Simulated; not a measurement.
**Single-point calculation of InCl₃ (charge +1)**

InCl₃, charge +1, multiplicity 2, computed with PBE/def2-SVP, UKS, core potentials def2-SVP.

The geometry was optimised with B3LYP/def2-SVP.

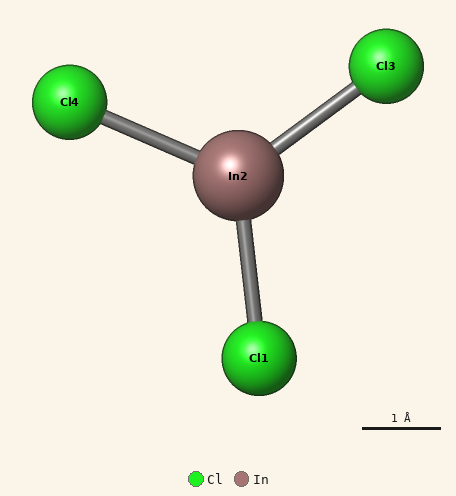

Fig. 1: The structure as given in the input (ball-and-stick view, seen on its broad side; atoms are numbered from 1 in the order of the input). Sticks mark near contacts. Bond lengths as drawn: Cl–In 2.37 Å.

### Input file
```yaml
crystal:
  periodic: [false, false, false]
  atoms:
    - {symbol: Cl, position_ang: [-0.209743, 0.538771, 2.284812]}
    - {symbol: In, position_ang: [0.014079, -0.014946, -0.005270]}
    - {symbol: Cl, position_ang: [1.048160, -2.048355, -0.634910]}
    - {symbol: Cl, position_ang: [-0.797096, 1.464330, -1.664833]}
basis:
  gaussian: {orbitals: def2-SVP}
magnetization: {spin_polarized: true, initial_magnetization: 1}
total_charge: 1
hamiltonian: {xc: pbe}
```

Run as:
```bash
dft run in.yaml --threads 1 --pin off --max-ram 3480MiB --events-out events.jsonl --progress --plain --runs-dir runs
```

### Output
```
Functional definition: PBE
  name "PBE"
  parameter kappa = 0.804
  parameter beta = 0.06672455060314922
  exchange = pbe_x(kappa = kappa, mu = beta*pi^2/3)
  correlation = pbe_c(beta = beta)
901 factors; their error is unknown
mean field evaluation 1: about -42705.2522 eV, gradient 2.2e1 eV
mean field evaluation 2: about -42699.1314 eV, gradient 3.9e1 eV
mean field evaluation 4: about -42706.1731 eV, gradient 1.4e1 eV
mean field evaluation 8: about -42707.4408 eV, gradient 7.5e0 eV
mean field evaluation 16: about -42708.0082 eV, gradient 2.0e-1 eV
mean field evaluation 32: about -42707.9677 eV, gradient 1.0e-5 eV
mean field evaluation 64: about -42707.6441 eV, gradient 3.6e0 eV
mean field evaluation 96: about -42707.9613 eV, gradient 4.4e-1 eV
mean field -42707.96771126 eV, -1569.4888648886 hartree, gradient 4.3e-6 eV, S^2 0.751330; 10 other end points of the search recorded, 0 dependent functions left out
reference -42707.96775414 eV, -1569.4888664643 hartree; 36, 35 occupied and 44, 45 virtual orbitals, 901 factors
Total energy: -42707.96775414 eV, -1569.4888664643 hartree
```

### Summary

| quantity | value |
| --- | --- |
| outcome | converged |
| total energy | −1569.488866 hartree |
| basis functions | 80 |
| ⟨S²⟩ | 0.751 |
| SCF solution under orbital rotations | stable |
| hardware | 1 thread of Intel Xeon (Sapphire Rapids), 32 GiB of memory available, shared host |
| wall time | 18 s |
| peak memory | 0.19 GiB |
